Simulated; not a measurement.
# Single-point calculation, with input and output: TiTe2

TiTe2, multiplicity 3, set up with UHF, mp2/def2-TZVPP.

The geometry comes from this level: PBE0-D4/def2-TZVP.

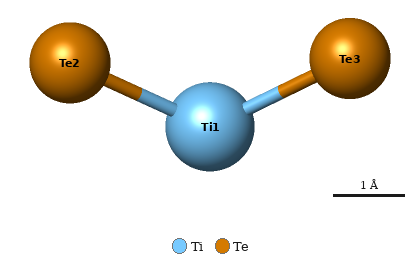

*The structure (ball-and-stick view, seen at an oblique angle; atoms are numbered from 1 in the order of the input). Sticks mark near contacts.*

Bond lengths as drawn: Te–Ti 2.40 Å.

## The input
```yaml
crystal:
  periodic: [false, false, false]
  atoms:
    - {symbol: Ti, position_ang: [-0.160037, 0.355985, -0.800655]}
    - {symbol: Te, position_ang: [1.063537, 1.474442, 0.938451]}
    - {symbol: Te, position_ang: [-0.903500, -1.830437, -0.137796]}
basis:
  gaussian: {orbitals: def2-TZVPP, fitting: {mean_field: cc-pVTZ-jkfit}, final_grid: {core_spheres: 20, valence_spheres: 16, degree: 47}, point_charges: [{charge: 1.00, position_ang: [4.425, 0.797, 0.643]}]}
magnetization: {spin_polarized: true, initial_magnetization: 2}
hamiltonian: {xc: {name: HF}}
correlation: {method: mp2, electrons: all}
outputs: {forces: true}
```

Run on 4 threads of Arm Neoverse V2, 23 GiB of memory available, shared host.

Launch command:
```bash
dft run in.yaml --threads 4 --pin off --events-out ev --progress --plain --max-ram 3916MiB
```

## The program's output
```
Error: YAML parse error: error: line 12 column 1: unknown field `outputs`, expected one of crystal, accuracy, basis, kpoints, hamiltonian, magnetization, projection, total_charge, correlation, batch, efield, external_charges, scf, relax, neb, saddle, md, ramp, phonons, dielectric, real_time, elastic, magnetic_configurations, gw, evaluate, workflow, output, checkpoint, execution
  --> <input>:12:1
   |
10 | hamiltonian: {xc: {name: HF}}
11 | correlation: {method: mp2, electrons: all}
12 | outputs: {forces: true}
   | ^ unknown field `outputs`, expected one of crystal, accuracy, basis, kpoints, hamiltonian, magnetization, projection, total_charge, correlation, batch, efield, external_charges, scf, relax, neb, saddle, md, ramp, phonons, dielectric, real_time, elastic, magnetic_configurations, gw, evaluate, workflow, output, checkpoint, execution
```

## What the run reported

- outcome: refused by the program

## Diagnosis

This input holds a deliberate fault: key. The program refused the input: “YAML parse error: error: line 12 column 1: unknown field `outputs`, expected one of crystal, accuracy, basis, kpoints, hamiltonian, magnetization, projection, total_charge, correlation, batch, efield, external_charges, scf, relax, neb, saddle, md, ramp, phonons, dielectric, real_time, elastic, magnetic_configurations, …”

Time and hardware: the run behind this (3 atoms in its input) lasted 0.05 s of wall time on 4 threads of Arm Neoverse V2. The machine was shared with other jobs. The program was a development build.
